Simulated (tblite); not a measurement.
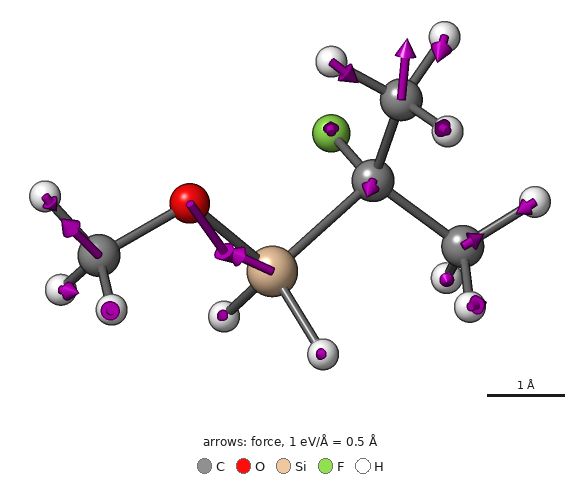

Starting geometry of C₄H₁₁FOSi with the computed forces as purple arrows. The picture is a ball-and-stick view, seen at a tilt.

The calculation used GFN2-xTB geometry optimisation, gas phase in tblite. 

Q: What follows when this structure is relaxed?

A: It isn't relaxed: the largest force vector, on the O atom, is 2.46 eV/Å. The final displacements have little in common with the starting forces (cosine between the two patterns 0.21). The energy falls by 9.86 kcal/mol in 64 geometry steps. The largest move after the best rigid fit is that of an H atom, 0.55 Å. Largest moves by element: H 0.55 Å, O 0.31 Å, Si 0.18 Å, C 0.14 Å, F 0.05 Å. Near-neighbour distances that change, for instance: O–Si 1.699 → 1.616 Å, C–H 1.121 → 1.087 Å, C–Si 1.892 → 1.916 Å, C–C 1.499 → 1.521 Å. Bond angles that change, for instance: C–O–Si 113.8° → 127.8°, H–C–H 114.0° → 108.6°, O–Si–C 108.4° → 103.3°. Among other motions, groups turn about C–C by about 25°.

Time and hardware: the GFN2-xTB geometry optimisation behind this (18 atoms in its input) took 0.42 s of wall time on one thread of Intel Xeon Platinum 8581C, with a peak memory of 0.18 GiB. The host was shared with other jobs.
